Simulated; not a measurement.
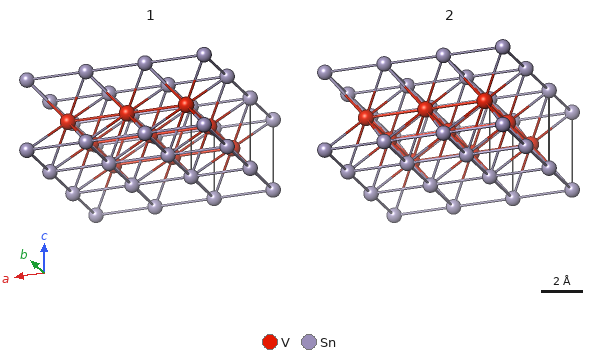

Two geometries of a crystal of VSn (built on the CuAu (L1_0)_123 type), drawn at one scale. One is the start of a relaxation, the other its converged end. Style: ball-and-stick. Shown: the cell of the calculation, repeated 3 × 3 × 1 with one cell outlined, from a free direction.

These are results of an electronic-structure code, DFT PBE, scalar-relativistic, plane waves, PAW, not measurements. Set-up: plane-wave cutoff 420 eV; k-point mesh 18 × 18 × 14; occupations gaussian; smearing width 0.1 eV; collinear spin; cell and atoms relaxed; force threshold 0.01 eV/Å; at most 80 steps.

### Which one is relaxed?

Structure 1 is the relaxed one. Case: CuAu (L1_0) type (P4/mmm, No. 123). The energy falls by 0.110 eV per cell of the calculation in 5 accepted moves (7 points after the start). All forces vanish by symmetry, so only the cell relaxes. The pressure goes from −3.56 to 0.03 GPa. The line search rejected the trial step at point 2 of the run. At 1 point the geometry stayed and the basis and grid were re-selected for the new cell (energy shift of 1.2 meV per cell of the calculation at most each time). No atom moves by more than 0.005 Å relative to the cell. Cell: a = b 3.136 → 3.122 Å (−0.5 %), c 4.110 → 3.716 Å (−9.6 %). Volume −10.4 %. Among the contacts that change: Sn–V 3.023 → 2.885 Å, Sn–Sn 3.136 → 3.122 Å, V–V 3.136 → 3.122 Å. The space group stays P4/mmm (No. 123). The run took 5.5 min on 1 thread of AMD EPYC 7R43 64-Core Processor (Zen 3), on a shared host, peak memory 0.86 GiB.
